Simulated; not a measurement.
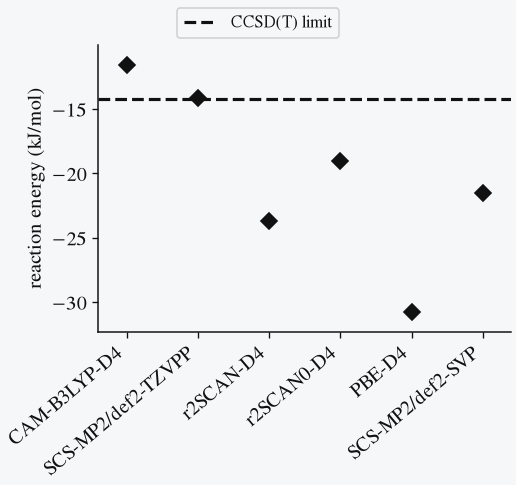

Electronic reaction energy of C₂H₈B₂ (BB(C)C) + CH₆O₂Si (OC(O)[SiH3]) → C₂H₉BSi (CB(C)[SiH3]) + CH₅BO₂ (BC(O)O) (SMILES in brackets) at several levels (functionals in def2-TZVPP unless a basis is named), isolated molecules at PBE0-D4 triple-zeta geometries, minima by their frequencies, no zero-point or thermal terms. The line is frozen-core CCSD(T) at the basis limit (MP2 extrapolated from triple and quadruple zeta, plus CCSD(T) less MP2 in a smaller set). The distance of SCS-MP2/def2-TZVPP and SCS-MP2/def2-SVP to the limit includes basis error. The limit lies 4.2 kJ/mol from CCSD(T)/def2-TZVPP, so the line itself is uncertain by a part of that.

Q: Which level comes closest to the line (CCSD(T) limit), and which misses most?

A: Closest SCS-MP2/def2-TZVPP (−14.2 kJ/mol), against −14.2 kJ/mol; farthest PBE-D4 (−30.8 kJ/mol).

Q: What range do the values span, the line included?

A: From −30.8 kJ/mol (PBE-D4) to −11.6 kJ/mol (CAM-B3LYP-D4).
